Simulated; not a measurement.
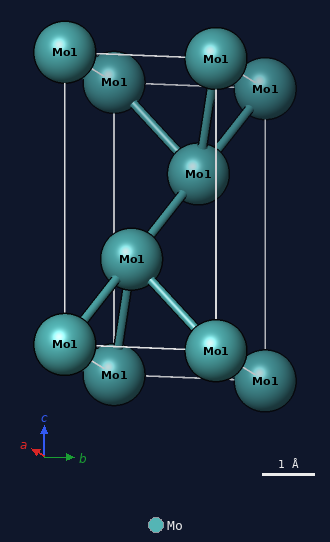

Figure 1. The input geometry (ball-and-stick view of the cell 3 times as large as that of the calculation, set on its symmetry axes, seen at an oblique angle; atoms are numbered from 1 in the order of the input). Near neighbours in the crystal (not all of them lie inside the picture): Mo has 6 Mo at 2.61 Å.

Run report: Mo, single-point calculation

- system: Mo (1 atom in the cell)
- method: DFT PBEsol, scalar-relativistic, plane waves, PAW, no spin polarisation

The structure was made by swapping elements on the sites of another compound; it need not be a known phase. It belongs to a series of runs on one base structure; here: alpha-mercury type (R-3m, No. 166). Figures and captions count atoms from 1; the log counts them from 0 in places.

## What the program printed
```
Engine: dft, x86_64-unknown-linux-gnu
Pseudopotentials: kind: paw
Pseudopotential: Mo, paw, valence charge 14, recommended cutoff 420 eV (normal), Mo.paw
Functional definition: PBEsol
  exchange = pbesol_x
  correlation = pbesol_c
Crystal: 1 atoms, lattice volume = 15.290 Å³
Basis set: ecut = 420 eV, 277 PW (Γ), exchange–correlation on 36×36×36 points (8 copies of the dense FFT grid, shifted against one another)
Bands: 11, of which v1, the nominal top of the filled ones, is band 7 counted from 1 (6 counted from 0)
Symmetry: 12 space group operations
Space group: R-3m (ITA 166), of the structure as read, at distance tolerance 2.5e-5 Å
k-points: 85 of 729
Non-local potential: Mo, projectors of the file, l = 0: 3, l = 1: 2, l = 2: 2, l = 3: 1
PAW form: soft (Blöchl's): semilocal exchange-correlation on the pseudo side does not see the compensation charge
PAW frozen core: Mo, regenerated for the run's functional, and the local potential with it (the file was generated under x = pbe(κ = 0.804, μ = 0.2195149727645171), c = pbe(β = 0.06672455060314922))
PAW one-centre angular grid: Mo, 590 points (default); XC on 64 Gauss nodes
Initial density: superposition of atomic densities (neutral atoms: chi_scale 0, normalization atom), corrected by the library's trained network
Initial wavefunctions: pseudopotential atomic-orbital guess
Functional: x = pbesol(κ = 0.804, μ = 0.12345679012345678), c = pbesol(β = 0.046)
SCF iter   1: F=—  HF=-4897.072392 eV  |F-HF|=—  |Δ(HF+E_count)|=         —  Δρ=6.83e-3  dr2=4.36e-3  ethr=1.77e-3  ⟨swp⟩=5.0  Hψ=5565  notcnv=0
preconditioner: auto → none  [metal: Δε(μ)=0.020 eV  Ē_g=8.410 eV  σ=0.100 eV  W_gap=0.11  n_scr=6 (ndim 8)  ℏωp=23.3 eV  f_vac=0.000  D(μ)=0.78/eV (n_scr^D=6)  sad-step TF]
SCF iter   2: F=—  HF=-4897.071167 eV  |F-HF|=—  |Δ(HF+E_count)|=   1.22e-3  Δρ=3.43e-3  dr2=1.01e-3  ethr=3.12e-5  ⟨swp⟩=1.8  Hψ=1776  notcnv=0
SCF iter   3: F=—  HF=-4897.070892 eV  |F-HF|=—  |Δ(HF+E_count)|=   2.75e-4  Δρ=2.80e-4  dr2=7.29e-6  ethr=7.19e-6  ⟨swp⟩=2.5  Hψ=1328  notcnv=0
SCF iter   4: F=—  HF=-4897.070892 eV  |F-HF|=—  |Δ(HF+E_count)|=   1.46e-7  Δρ=5.88e-5  dr2=4.68e-7  ethr=5.21e-8  ⟨swp⟩=2.4  Hψ=1517  notcnv=0
iter 5 did not close the SCF: its close was put off for the readings that it lacked (scf_convergence_deferred on its scf_iter line)
SCF iter   5: F=-4897.070892 eV  HF=-4897.070892 eV  |F-HF|=2.10e-9  |Δ(HF+E_count)|=   1.04e-7  Δρ=1.07e-5  dr2=9.78e-9  ethr=3.34e-9  ⟨swp⟩=2.1  Hψ=1364  notcnv=0
SCF iter   6: F=-4897.070892 eV  HF=-4897.070892 eV  |F-HF|=3.37e-11  |Δ(HF+E_count)|=  8.69e-10  Δρ=1.63e-6  dr2=1.16e-10  ethr=6.99e-11  ⟨swp⟩=2.2  Hψ=3161  notcnv=0
SCF 1 converged in 6 iterations: F = -4897.070892 eV  dr2 = 1.16e-10
  greatest PAW one-centre occupation: 0.999 electrons in one spin orbital (limit 2), on the Mo atom at site 0 (counted from 0), in its partial waves of l = 0
```

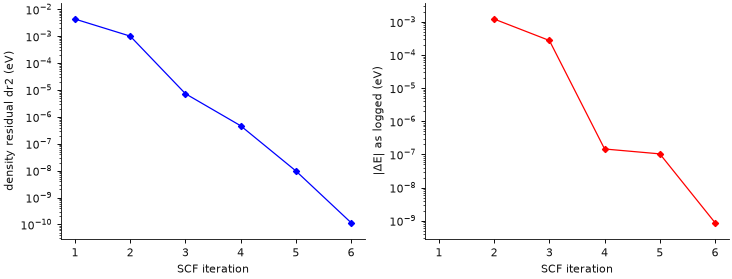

Figure 2. Convergence of the self-consistent field: density residual dr2 and size of the energy change against the SCF iteration. The residual falls at every step.

```
SCF converged after 6 iterations
Free energy (F): -4897.070892 eV
Harris-Foulkes:  -4897.070892 eV  (|F-HF|=3.37e-11)
Internal energy: -4897.067025 eV  (E = F + TS)
E sigma→0 (E₀):  -4897.068959 eV
Entropy (-TS):   -0.003866 eV (-3.866 meV/atom)
Fermi energy:    21.459892 eV
--- Per-component energies (eV) ---
  E_band       = -48.432828
  E_kinetic    = 443.564027
  E_local      = -789.423645  (includes V_loc(G=0)·N_el)
  E_nonlocal   = 145.732448
  E_hartree    = 263.429092
  E_xc         = -183.013692
  E_vxc        = -229.294417  (∫ρ·V_xc dr)
  E_paw        = -3144.315864  (= ΣΔE_a)
  E_vpaw       = -145.869276  (= ΣTr[D̂ρ^β])
  E_aug_tail   = 0.000041  (compensation charges beyond the density's cutoff)
  E_ewald      = -1633.248732
  E_core_change = 0.209299  (= ΣΔE_core)
  E_smearing   = -0.003866  (= −TS)
  E_closure    = 0.000000  (closes the sum)
  Σ components = -4897.070892   (vs F -4897.070892, Δ=0.00e0)
--- Forces (eV/Å), atoms counted from 1 ---
  atom   1  Mo     0.00000000     0.00000000     0.00000000
  max |Σ_I F_I| component: 5.14e-33 eV/Å
--- Stress (GPa, compression-positive) ---
        5.221517       0.000000       0.000000
        0.000000       5.221517       0.000000
        0.000000       0.000000      15.648082
  P = ⅓ Tr σ = 8.6970 GPa (86.970 kbar)
--- Band table (eV; the first three rows and the last of 85) ---
  k-point 0: bands = ["-39.6399", "-12.9090", "-12.9090", "-12.5181", "14.2555", "18.4989", "18.4989", "23.0786", "23.8692", "23.8692", "34.2921"]
  k-point 1: bands = ["-39.6102", "-13.0674", "-12.9072", "-12.5788", "14.7190", "18.5840", "18.6567", "23.0227", "23.6099", "23.7521", "35.0885"]
  k-point 2: bands = ["-39.5343", "-13.5371", "-12.9026", "-12.6440", "15.7499", "18.7051", "19.1181", "23.0862", "23.2454", "23.7245", "35.4083"]
  k-point 84: bands = ["-39.0850", "-14.5522", "-13.5180", "-13.4683", "16.2317", "18.6737", "19.2943", "24.2225", "26.2771", "28.3336", "33.3484"]
```

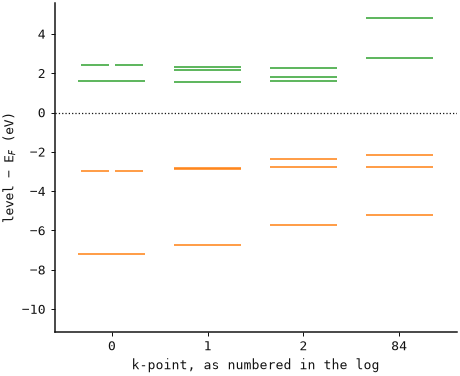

Figure 3. Kohn–Sham levels near the Fermi level (dotted) at the few k-points that the log prints; levels within 0.02 eV of each other stand side by side. The system is metallic on the full mesh.

The run was set up as follows.

## Input file
```yaml
crystal:
  lattice:
    - [1.5063440462, 0.8696881406, 1.9451859616]
    - [-1.5063440462, 0.8696881406, 1.9451859616]
    - [0.0, -1.7393762811, 1.9451859616]
  atoms:
    - { symbol: Mo, position: [0.0, 0.0, 0.0] }
basis:
  ecutwfc: 420
kpoints:
  mp_grid: { grid: [9, 9, 9] }
hamiltonian:
  xc: pbesol
scf:
  occupations: { method: gaussian, width: 0.1 }
  lower_state_search: "off"
output:
  forces: true
  stress: true
  eigenvalues: true
```

## Results in brief

| quantity | value |
| --- | --- |
| outcome | converged |
| space group (tolerance 0.01 Å) | R-3m (166) |
| electrons treated | 14 |
| free energy | −4897.0709 eV |
| Fermi energy | 21.460 eV |
| gap on the k-point mesh | none (metallic) |
| pressure | 8.70 GPa |
| largest force (length of the vector) | under 0.001 eV/Å |
| hardware | 1 thread of an x86-64 CPU, shared host |
| wall time | 0.65 s |
| peak memory | 0.39 GiB |
